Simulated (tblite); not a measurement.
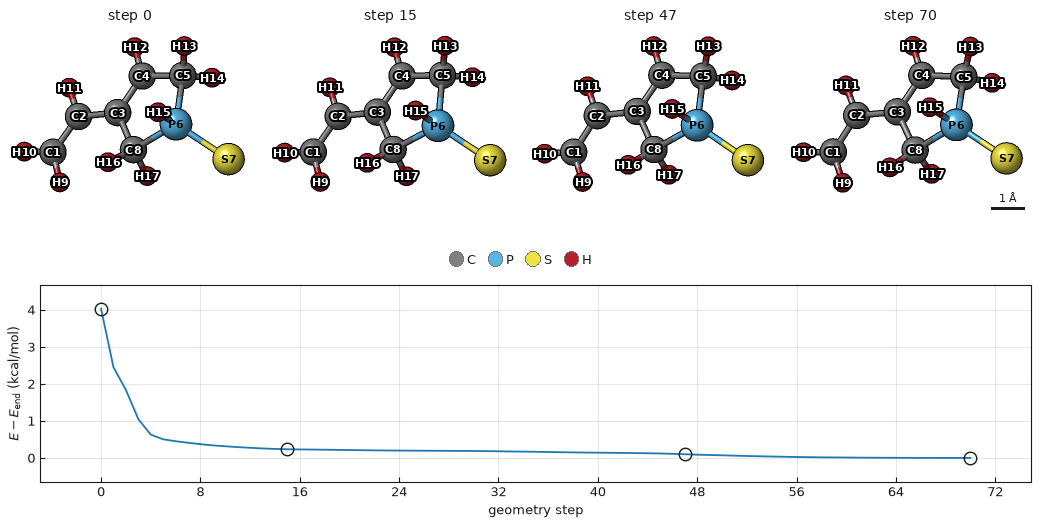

Frames of a relaxation of C₆H₉PS, marked on the history of the run. A ball-and-stick model, seen at a tilt.

The calculation used GFN2-xTB geometry optimisation, gas phase (tblite 0.8.0). 

What happens along the run?

Answer. Over 70 geometry steps the energy falls by 4.03 kcal/mol. The atom that moves furthest after the best rigid fit is H15 (0.38 Å). Largest moves by element: H 0.38 Å, S 0.32 Å, C 0.09 Å, P 0.03 Å. Among the contacts that change: C5–P6 1.826 → 1.847 Å, C2–C3 1.432 → 1.449 Å, P6–S7 1.945 → 1.928 Å, P6–H15 1.418 → 1.403 Å. Among the angles between lasting bonds that change: C5–P6–H15 110.0° → 101.1°, S7–P6–H15 109.0° → 116.4°, C5–P6–S7 115.8° → 120.3°. Cost: 0.52 s on 1 thread of Arm Neoverse V1 (shared host). From step 0 to 15: H15 moves most (0.16 Å), energy −3.80 kcal/mol. From step 15 to 47: S7 moves most (0.17 Å), energy −0.13 kcal/mol. From step 47 to 70: S7 moves most (0.16 Å), energy −0.10 kcal/mol.

| step | E − E(0), kcal/mol |
| --- | --- |
| 0 | 0.00 |
| 1 | -1.58 |
| 2 | -2.19 |
| 3 | -2.98 |
| 4 | -3.40 |
| 5 | -3.53 |
| 6 | -3.58 |
| 7 | -3.62 |
| 8 | -3.66 |
| 9 | -3.69 |
| 10 | -3.72 |
| 13 | -3.78 |
| 16 | -3.80 |
| 19 | -3.82 |
| 23 | -3.83 |
| 26 | -3.84 |
| 29 | -3.84 |
| 32 | -3.85 |
| 35 | -3.87 |
| 38 | -3.88 |
| 42 | -3.90 |
| 45 | -3.91 |
| 48 | -3.95 |
| 51 | -3.97 |
| 54 | -3.99 |
| 57 | -4.01 |
| 61 | -4.02 |
| 64 | -4.03 |
| 67 | -4.03 |
| 70 | -4.03 |
